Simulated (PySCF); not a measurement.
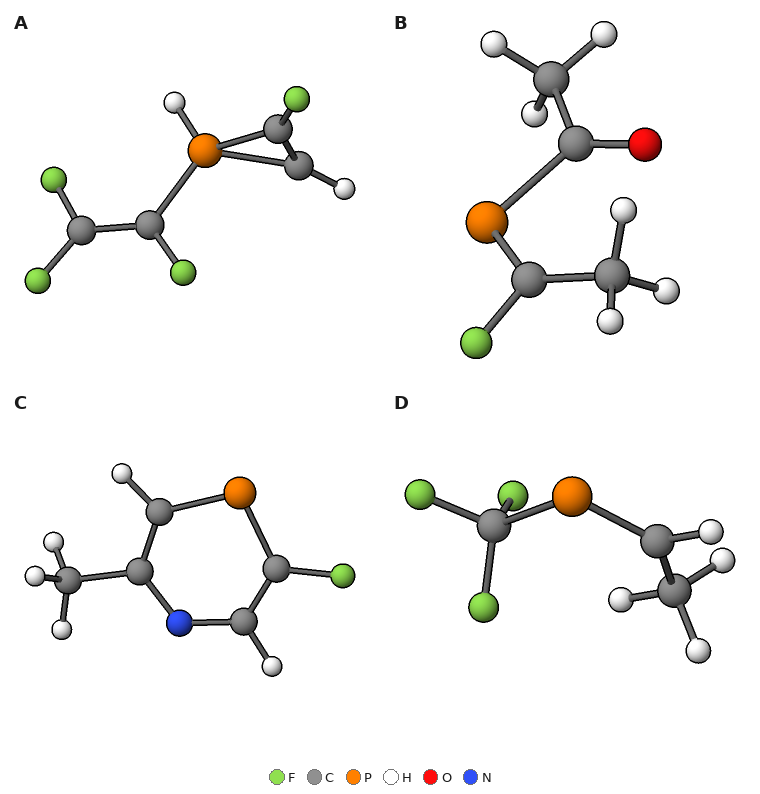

The picture comes from a calculation with PySCF.

```xyz
11
charge 0, multiplicity 1
C    -1.1954    0.2826   -0.7826
C    -1.0387    0.2376    0.6922
P     0.2678   -0.0706    1.6886
C     1.6442   -0.3840    0.3992
F     1.3959   -1.4319   -0.4051
F     1.8824    0.6707   -0.3992
F     2.7962   -0.6518    1.0303
H    -1.5564    1.2698   -1.0759
H    -1.9565   -0.4384   -1.0855
H    -0.2815    0.0716   -1.3275
H    -1.9527    0.4470    1.2395
```

**Which panel shows the molecule in this file?**

D. The file holds C3H4F3P, `C/C=P\C(F)(F)F`.

Time and hardware: 4 timed runs behind this (inputs of 11 to 13 atoms) needed 67 s to 1.8 min of wall time each, on one thread (processor not recorded).
